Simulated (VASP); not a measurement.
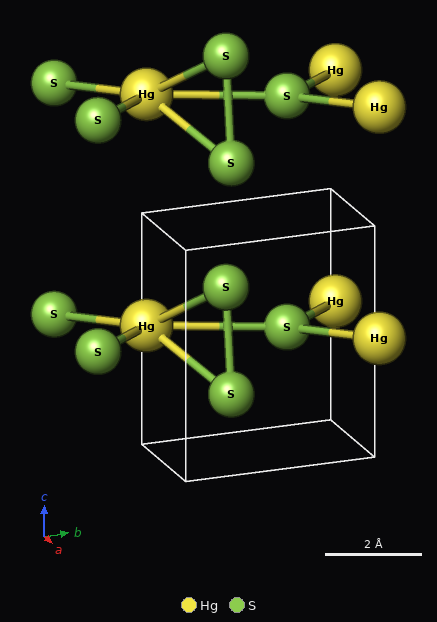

**Figure 1.** The structure (ball-and-stick view of the cell of the calculation, repeated 1 × 1 × 2, seen slightly off an axis; bonded neighbours outside the cell are drawn too).

# Relaxation of cell and atoms of HgS3 (part 1 of 2)

HgS3 (4 atoms in the cell), computed with Kohn-Sham DFT of a periodic cell, revPBE with D3, VASP PAW PBE potentials, recommended (VASP 6.6.1).

The structure was built on a prototype by a generator; it need not be a known phase. The run did not end well. It belongs to a series of runs on one base structure; here: atoms moved at random by about 0.15 A.

INCAR
```
ENCUT = 600.000000
SIGMA = 0.100000
EDIFF = 1.00e-06
EDIFFG = -1.00e-02
ALGO = Normal
GGA = RE
PREC = Accurate
IBRION = 2
ISIF = 3
ISMEAR = -1
NELM = 100
NSW = 60
IVDW = 11
LASPH = .TRUE.
LCHARG = .FALSE.
LWAVE = .FALSE.
LREAL = .FALSE.
```

KPOINTS
```
KPOINTS created by Atomic Simulation Environment
0
Gamma
6 6 6
0 0 0
```

POSCAR
```
Hg S 
 1.0000000000000000
     5.1661613600000003    0.0000000000000000    0.0000000000000000
    -2.5830806800000001    4.4740269799999997    0.0000000000000000
     0.0000000000000000    0.0000000000000000    4.8846890199999997
 Hg  S  
   1   3
Cartesian
  0.0656050831000000  0.0905900983000000  2.5150628754000000
  2.5674194618000001  1.3244238368000001  3.6729490994999998
  2.4848306233000002  1.4533787164000000  1.3932403104000000
  0.0377853042000000  3.0765020164000001  2.3965993973000002
```

Run as:
```bash
python run.py
```

OSZICAR
```
N       E                     dE             d eps       ncg     rms          rms(c)
DAV:   1     0.211540536873E+03    0.21154E+03   -0.14539E+04  4256   0.153E+03
DAV:   2     0.619433000882E+01   -0.20535E+03   -0.19991E+03  5581   0.298E+02
DAV:   3    -0.827511290280E+01   -0.14469E+02   -0.14029E+02  4806   0.780E+01
DAV:   4    -0.860261919773E+01   -0.32751E+00   -0.32403E+00  4946   0.123E+01
DAV:   5    -0.861113206302E+01   -0.85129E-02   -0.85069E-02  5135   0.193E+00    0.103E+01
DAV:   6    -0.813652088071E+01    0.47461E+00   -0.14447E+00  5341   0.135E+01    0.739E+00
DAV:   7    -0.813150398313E+01    0.50169E-02   -0.97442E-01  5484   0.459E+00    0.398E+00
DAV:   8    -0.808531319988E+01    0.46191E-01   -0.36445E-01  5409   0.264E+00    0.123E+00
DAV:   9    -0.808325657020E+01    0.20566E-02   -0.35967E-02  4614   0.129E+00    0.307E-01
DAV:  10    -0.808347371591E+01   -0.21715E-03   -0.45650E-03  4685   0.386E-01    0.176E-01
DAV:  11    -0.808374473857E+01   -0.27102E-03   -0.79872E-04  4439   0.194E-01    0.596E-02
DAV:  12    -0.808386907748E+01   -0.12434E-03   -0.16163E-04  4495   0.102E-01    0.305E-02
DAV:  13    -0.808392458505E+01   -0.55508E-04   -0.57350E-05  4394   0.541E-02    0.708E-03
DAV:  14    -0.808393070063E+01   -0.61156E-05   -0.64810E-06  3906   0.158E-02    0.337E-03
DAV:  15    -0.808393318632E+01   -0.24857E-05   -0.28804E-06  3534   0.121E-02    0.175E-03
DAV:  16    -0.808393338195E+01   -0.19563E-06   -0.39010E-07  2764   0.507E-03
   1 F= -.93165539E+01 E0= -.92359178E+01  d E =-.931655E+01
       N       E                     dE             d eps       ncg     rms          rms(c)
DAV:   1    -0.107292979809E+02   -0.26454E+01   -0.62783E+01  4457   0.700E+01    0.127E+01
DAV:   2    -0.854975931655E+01    0.21795E+01   -0.78239E+00  4556   0.332E+01    0.436E+00
DAV:   3    -0.830798147414E+01    0.24178E+00   -0.93282E-01  4576   0.657E+00    0.220E+00
DAV:   4    -0.828731169064E+01    0.20670E-01   -0.87994E-02  4661   0.159E+00    0.127E+00
DAV:   5    -0.828505243151E+01    0.22593E-02   -0.30486E-02  5424   0.979E-01    0.794E-01
DAV:   6    -0.828472999487E+01    0.32244E-03   -0.94709E-03  4558   0.709E-01    0.280E-01
DAV:   7    -0.828515990894E+01   -0.42991E-03   -0.18234E-03  4541   0.407E-01    0.124E-01
DAV:   8    -0.828518871155E+01   -0.28803E-04   -0.70632E-05  5045   0.596E-02    0.838E-02
DAV:   9    -0.828526417149E+01   -0.75460E-04   -0.10013E-04  4520   0.702E-02    0.915E-03
DAV:  10    -0.828527068747E+01   -0.65160E-05   -0.63195E-06  4381   0.172E-02    0.564E-03
DAV:  11    -0.828527266229E+01   -0.19748E-05   -0.14650E-06  3241   0.874E-03    0.312E-03
DAV:  12    -0.828527509410E+01   -0.24318E-05   -0.47217E-06  3688   0.146E-02    0.231E-03
DAV:  13    -0.828527513138E+01   -0.37277E-07   -0.93060E-08  2725   0.265E-03
   2 F= -.95787882E+01 E0= -.95071776E+01  d E =-.262234E+00
       N       E                     dE             d eps       ncg     rms          rms(c)
DAV:   1    -0.828779194321E+01   -0.25168E-02   -0.16322E-01  4589   0.382E+00    0.685E-01
DAV:   2    -0.828256190303E+01    0.52300E-02   -0.16566E-02  4553   0.149E+00    0.263E-01
DAV:   3    -0.828181847088E+01    0.74343E-03   -0.24832E-03  4661   0.397E-01    0.193E-01
DAV:   4    -0.828176224540E+01    0.56225E-04   -0.51366E-04  4861   0.125E-01    0.830E-02
DAV:   5    -0.828172793053E+01    0.34315E-04   -0.21566E-04  5376   0.748E-02    0.256E-02
DAV:   6    -0.828173221829E+01   -0.42878E-05   -0.33936E-05  4529   0.544E-02    0.174E-02
DAV:   7    -0.828173440278E+01   -0.21845E-05   -0.61197E-06  4568   0.259E-02    0.867E-03
DAV:   8    -0.828173483195E+01   -0.42917E-06   -0.40929E-07  2740   0.483E-03
   3 F= -.95795939E+01 E0= -.95083964E+01  d E =-.263040E+00
       N       E                     dE             d eps       ncg     rms          rms(c)
DAV:   1    -0.830211954442E+01   -0.20385E-01   -0.25338E+00  4256   0.993E+00    0.717E-01
DAV:   2    -0.829466866268E+01    0.74509E-02   -0.36174E-02  4904   0.150E+00    0.325E-01
DAV:   3    -0.829151242741E+01    0.31562E-02   -0.51711E-03  5005   0.533E-01    0.116E-01
DAV:   4    -0.829141127768E+01    0.10115E-03   -0.70417E-04  4688   0.206E-01    0.694E-02
DAV:   5    -0.829142248228E+01   -0.11205E-04   -0.52349E-05  4847   0.532E-02    0.303E-02
DAV:   6    -0.829142918007E+01   -0.66978E-05   -0.13381E-05  4605   0.247E-02    0.105E-02
DAV:   7    -0.829143070486E+01   -0.15248E-05   -0.20248E-06  3037   0.106E-02    0.412E-03
DAV:   8    -0.829143115754E+01   -0.45268E-06   -0.62485E-07  2785   0.496E-03
   4 F= -.95941740E+01 E0= -.95233124E+01  d E =-.145801E-01
       N       E                     dE             d eps       ncg     rms          rms(c)
DAV:   1    -0.842058370314E+01   -0.12915E+00   -0.22977E+01  4256   0.299E+01    0.216E+00
DAV:   2    -0.835408209869E+01    0.66502E-01   -0.33348E-01  4946   0.448E+00    0.973E-01
DAV:   3    -0.832535991115E+01    0.28722E-01   -0.46304E-02  4963   0.154E+00    0.350E-01
DAV:   4    -0.832436046665E+01    0.99944E-03   -0.62243E-03  4704   0.606E-01    0.210E-01
DAV:   5    -0.832446192111E+01   -0.10145E-03   -0.65448E-04  5046   0.174E-01    0.960E-02
DAV:   6    -0.832451442220E+01   -0.52501E-04   -0.24693E-04  5136   0.878E-02    0.373E-02
DAV:   7    -0.832452589721E+01   -0.11475E-04   -0.42783E-05  4625   0.410E-02    0.185E-02
DAV:   8    -0.832453202498E+01   -0.61278E-05   -0.86225E-06  4528   0.193E-02    0.601E-03
DAV:   9    -0.832453350404E+01   -0.14791E-05   -0.17336E-06  3367   0.865E-03    0.212E-03
DAV:  10    -0.832453381248E+01   -0.30844E-06   -0.29873E-07  2782   0.382E-03
   5 F= -.96454203E+01 E0= -.95762074E+01  d E =-.658264E-01
       N       E                     dE             d eps       ncg     rms          rms(c)
DAV:   1    -0.876775224848E+01   -0.44322E+00   -0.93083E+01  4256   0.603E+01    0.466E+00
DAV:   2    -0.851432770918E+01    0.25342E+00   -0.14720E+00  4984   0.951E+00    0.195E+00
DAV:   3    -0.839929289697E+01    0.11503E+00   -0.17262E-01  4883   0.287E+00    0.740E-01
DAV:   4    -0.839244501118E+01    0.68479E-02   -0.25276E-02  4725   0.121E+00    0.422E-01
DAV:   5    -0.839290245429E+01   -0.45744E-03   -0.24883E-03  4696   0.398E-01    0.154E-01
DAV:   6    -0.839307437239E+01   -0.17192E-03   -0.61159E-04  4959   0.151E-01    0.689E-02
DAV:   7    -0.839310653677E+01   -0.32164E-04   -0.13144E-04  4680   0.651E-02    0.342E-02
DAV:   8    -0.839312902230E+01   -0.22486E-04   -0.31344E-05  4563   0.370E-02    0.111E-02
DAV:   9    -0.839313309167E+01   -0.40694E-05   -0.49175E-06  3843   0.142E-02    0.335E-03
DAV:  10    -0.839313400677E+01   -0.91510E-06   -0.85721E-07  2818   0.634E-03
   6 F= -.97621974E+01 E0= -.96979427E+01  d E =-.182604E+00
       N       E                     dE             d eps       ncg     rms          rms(c)
DAV:   1    -0.967398354936E+01   -0.12809E+01   -0.38619E+02  4256   0.125E+02    0.127E+01
DAV:   2    -0.883263970628E+01    0.84134E+00   -0.79645E+00  4889   0.230E+01    0.414E+00
DAV:   3    -0.840267877547E+01    0.42996E+00   -0.63351E-01  5033   0.551E+00    0.193E+00
DAV:   4    -0.833239664839E+01    0.70282E-01   -0.17347E-01  4816   0.295E+00    0.102E+00
DAV:   5    -0.833060514907E+01    0.17915E-02   -0.29717E-02  4775   0.125E+00    0.540E-01
DAV:   6    -0.833181024496E+01   -0.12051E-02   -0.47801E-03  4604   0.495E-01    0.195E-01
DAV:   7    -0.833217471398E+01   -0.36447E-03   -0.58648E-04  4668   0.187E-01    0.712E-02
DAV:   8    -0.833225786072E+01   -0.83147E-04   -0.96616E-05  4843   0.635E-02    0.210E-02
DAV:   9    -0.833227309753E+01   -0.15237E-04   -0.19002E-05  4757   0.278E-02    0.765E-03
DAV:  10    -0.833227921910E+01   -0.61216E-05   -0.61734E-06  3967   0.161E-02    0.357E-03
DAV:  11    -0.833228049223E+01   -0.12731E-05   -0.10648E-06  2965   0.713E-03    0.150E-03
DAV:  12    -0.833228090669E+01   -0.41446E-06   -0.58712E-07  2728   0.494E-03
   7 F= -.97860059E+01 E0= -.97322160E+01  d E =-.206412E+00
       N       E                     dE             d eps       ncg     rms          rms(c)
DAV:   1    -0.875661835889E+01   -0.42434E+00   -0.80748E+01  4256   0.581E+01    0.449E+00
DAV:   2    -0.851922079319E+01    0.23740E+00   -0.14338E+00  4940   0.109E+01    0.243E+00
DAV:   3    -0.842781263602E+01    0.91408E-01   -0.13823E-01  4892   0.265E+00    0.117E+00
DAV:   4    -0.841051720777E+01    0.17295E-01   -0.48374E-02  4742   0.153E+00    0.425E-01
DAV:   5    -0.841036920099E+01    0.14801E-03   -0.79925E-03  4679   0.645E-01    0.266E-01
DAV:   6    -0.841059565472E+01   -0.22645E-03   -0.10575E-03  4601   0.225E-01    0.970E-02
DAV:   7    -0.841067425856E+01   -0.78604E-04   -0.14080E-04  4656   0.944E-02    0.299E-02
DAV:   8    -0.841068426800E+01   -0.10009E-04   -0.16800E-05  5214   0.274E-02    0.119E-02
DAV:   9    -0.841068907297E+01   -0.48050E-05   -0.57614E-06  4054   0.157E-02    0.301E-03
DAV:  10    -0.841068991699E+01   -0.84402E-06   -0.79701E-07  2926   0.620E-03
   8 F= -.98314298E+01 E0= -.97730093E+01  d E =-.251836E+00
       N       E                     dE             d eps       ncg     rms          rms(c)
DAV:   1    -0.841789822263E+01   -0.72091E-02   -0.32033E+00  4256   0.112E+01    0.905E-01
DAV:   2    -0.840803704945E+01    0.98612E-02   -0.51345E-02  4930   0.187E+00    0.412E-01
DAV:   3    -0.840403397398E+01    0.40031E-02   -0.65380E-03  4911   0.585E-01    0.146E-01
DAV:   4    -0.840370675594E+01    0.32722E-03   -0.13796E-03  4832   0.261E-01    0.775E-02
DAV:   5    -0.840370038894E+01    0.63670E-05   -0.18966E-04  4740   0.905E-02    0.490E-02
DAV:   6    -0.840371108233E+01   -0.10693E-04   -0.41689E-05  4588   0.457E-02    0.147E-02
DAV:   7    -0.840371364718E+01   -0.25649E-05   -0.45390E-06  4605   0.180E-02    0.546E-03
DAV:   8    -0.840371413813E+01   -0.49094E-06   -0.58586E-07  2725   0.513E-03
   9 F= -.98321588E+01 E0= -.97745801E+01  d E =-.252565E+00
       N       E                     dE             d eps       ncg     rms          rms(c)
DAV:   1    -0.840637708056E+01   -0.26634E-02   -0.72930E-02  4256   0.174E+00    0.145E-01
DAV:   2    -0.840600071952E+01    0.37636E-03   -0.13621E-03  4853   0.299E-01    0.625E-02
DAV:   3    -0.840586363829E+01    0.13708E-03   -0.25591E-04  4957   0.117E-01    0.271E-02
DAV:   4    -0.840585664433E+01    0.69940E-05   -0.37838E-05  4894   0.432E-02    0.155E-02
DAV:   5    -0.840585559158E+01    0.10528E-05   -0.54211E-06  3840   0.147E-02    0.793E-03
DAV:   6    -0.840585535541E+01    0.23617E-06   -0.13374E-06  2560   0.841E-03
  10 F= -.98347156E+01 E0= -.97772300E+01  d E =-.255673E-02
       N       E                     dE             d eps       ncg     rms          rms(c)
DAV:   1    -0.841666940170E+01   -0.10814E-01   -0.65680E-01  4256   0.521E+00    0.440E-01
DAV:   2    -0.841326742131E+01    0.34020E-02   -0.12307E-02  4848   0.896E-01    0.187E-01
DAV:   3    -0.841203369126E+01    0.12337E-02   -0.22865E-03  4979   0.348E-01    0.814E-02
DAV:   4    -0.841197475122E+01    0.58940E-04   -0.33613E-04  4889   0.129E-01    0.467E-02
DAV:   5    -0.841196968830E+01    0.50629E-05   -0.49358E-05  4859   0.441E-02    0.239E-02
DAV:   6    -0.841197058373E+01   -0.89543E-06   -0.12281E-05  4607   0.246E-02    0.817E-03
DAV:   7    -0.841197108691E+01   -0.50318E-06   -0.12283E-06  2764   0.945E-03
  11 F= -.98419088E+01 E0= -.97847072E+01  d E =-.975001E-02
       N       E                     dE             d eps       ncg     rms          rms(c)
DAV:   1    -0.844151016694E+01   -0.29540E-01   -0.26271E+00  4256   0.104E+01    0.897E-01
DAV:   2    -0.842793765051E+01    0.13573E-01   -0.49641E-02  4878   0.179E+00    0.373E-01
DAV:   3    -0.842302177429E+01    0.49159E-02   -0.89849E-03  4998   0.684E-01    0.162E-01
DAV:   4    -0.842276916463E+01    0.25261E-03   -0.13360E-03  4882   0.255E-01    0.934E-02
DAV:   5    -0.842275343078E+01    0.15734E-04   -0.19505E-04  4825   0.888E-02    0.477E-02
DAV:   6    -0.842276010984E+01   -0.66791E-05   -0.48349E-05  4607   0.490E-02    0.162E-02
DAV:   7    -0.842276265499E+01   -0.25452E-05   -0.55159E-06  4658   0.191E-02    0.711E-03
DAV:   8    -0.842276331351E+01   -0.65851E-06   -0.85324E-07  2800   0.607E-03
  12 F= -.98540896E+01 E0= -.97975092E+01  d E =-.219308E-01
       N       E                     dE             d eps       ncg     rms          rms(c)
DAV:   1    -0.851261891671E+01   -0.89856E-01   -0.10510E+01  4256   0.209E+01    0.188E+00
DAV:   2    -0.845887504538E+01    0.53744E-01   -0.20274E-01  4926   0.360E+00    0.744E-01
DAV:   3    -0.843944564059E+01    0.19429E-01   -0.34552E-02  5022   0.132E+00    0.326E-01
DAV:   4    -0.843823482689E+01    0.12108E-02   -0.52521E-03  4880   0.506E-01    0.188E-01
DAV:   5    -0.843818527748E+01    0.49549E-04   -0.74339E-04  4857   0.180E-01    0.946E-02
DAV:   6    -0.843821718795E+01   -0.31910E-04   -0.18433E-04  4616   0.961E-02    0.318E-02
DAV:   7    -0.843822854902E+01   -0.11361E-04   -0.22629E-05  4775   0.390E-02    0.135E-02
DAV:   8    -0.843823100754E+01   -0.24585E-05   -0.35231E-06  3753   0.120E-02    0.426E-03
DAV:   9    -0.843823176991E+01   -0.76237E-06   -0.95398E-07  2826   0.673E-03
  13 F= -.98693438E+01 E0= -.98143916E+01  d E =-.371850E-01
       N       E                     dE             d eps       ncg     rms          rms(c)
DAV:   1    -0.873033262027E+01   -0.29210E+00   -0.42090E+01  4256   0.419E+01    0.420E+00
DAV:   2    -0.852229043114E+01    0.20804E+00   -0.85408E-01  4997   0.741E+00    0.148E+00
DAV:   3    -0.844698344510E+01    0.75307E-01   -0.12708E-01  5062   0.246E+00    0.673E-01
DAV:   4    -0.843998191975E+01    0.70015E-02   -0.20935E-02  4877   0.102E+00    0.384E-01
DAV:   5    -0.843987137226E+01    0.11055E-03   -0.25440E-03  4869   0.371E-01    0.180E-01
DAV:   6    -0.844000430283E+01   -0.13293E-03   -0.60614E-04  4625   0.176E-01    0.640E-02
DAV:   7    -0.844005521123E+01   -0.50908E-04   -0.95696E-05  4688   0.804E-02    0.238E-02
DAV:   8    -0.844006481730E+01   -0.96061E-05   -0.12386E-05  4899   0.232E-02    0.881E-03
DAV:   9    -0.844006849631E+01   -0.36790E-05   -0.40479E-06  3699   0.127E-02    0.347E-03
DAV:  10    -0.844006927122E+01   -0.77491E-06   -0.69345E-07  2905   0.583E-03
  14 F= -.98611100E+01 E0= -.98117201E+01  d E =-.289512E-01
       N       E                     dE             d eps       ncg     rms          rms(c)
DAV:   1    -0.853611260186E+01   -0.96044E-01   -0.13612E+01  4256   0.237E+01    0.204E+00
DAV:   2    -0.846939398518E+01    0.66719E-01   -0.27350E-01  4971   0.398E+00    0.914E-01
DAV:   3    -0.844446063045E+01    0.24933E-01   -0.44702E-02  5025   0.155E+00    0.340E-01
DAV:   4    -0.844299573758E+01    0.14649E-02   -0.72840E-03  4874   0.617E-01    0.217E-01
```

The revPBE+D3 cell relaxation behind this (4 atoms in its input) was stopped at its time limit after 50 min of wall time on one MPI rank of Intel Xeon Platinum 8488C (Sapphire Rapids). The host was shared with other jobs, which can slow a run.
